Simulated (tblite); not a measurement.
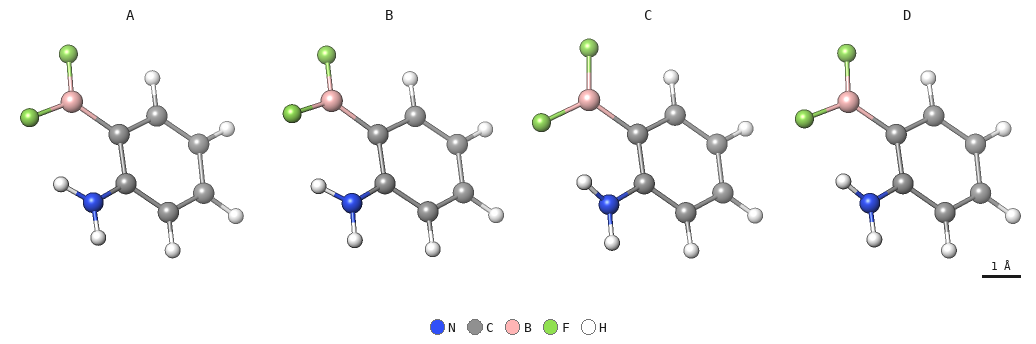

4 geometries from one relaxation of C6H6BF2N, in shuffled order. A ball-and-stick model, seen at a tilt.

Computed with GFN2-xTB geometry optimisation, gas phase (tblite 0.8.0). 

Order the frames from highest to lowest energy.

Answer. C, D, A, B. They are steps 0, 10, 23, 56, at +85.3 kJ/mol, +5.50 kJ/mol, +1.48 kJ/mol relative to the last. An F atom moves most after the best rigid fit: 0.51 Å. Largest moves by element: F 0.51 Å, H 0.46 Å, N 0.07 Å, C 0.05 Å, B 0.05 Å. Among the contacts that change: B–F 1.449 → 1.333 Å, C–N 1.448 → 1.360 Å, B–C 1.591 → 1.538 Å, H–N 1.048 → 1.005 Å. Bond angles that change, for instance: F–B–F 118.4° → 112.5°, C–B–F 120.8° → 125.1°, C–B–F 119.3° → 122.4°. After 56 geometry steps the energy has fallen by 85.3 kJ/mol.

Run time: the GFN2-xTB geometry optimisation behind this (16 atoms in its input) took 0.29 s of wall time on one thread of Arm Neoverse V2, with a peak memory of 0.18 GiB. The host was shared with other jobs, which can slow a run.
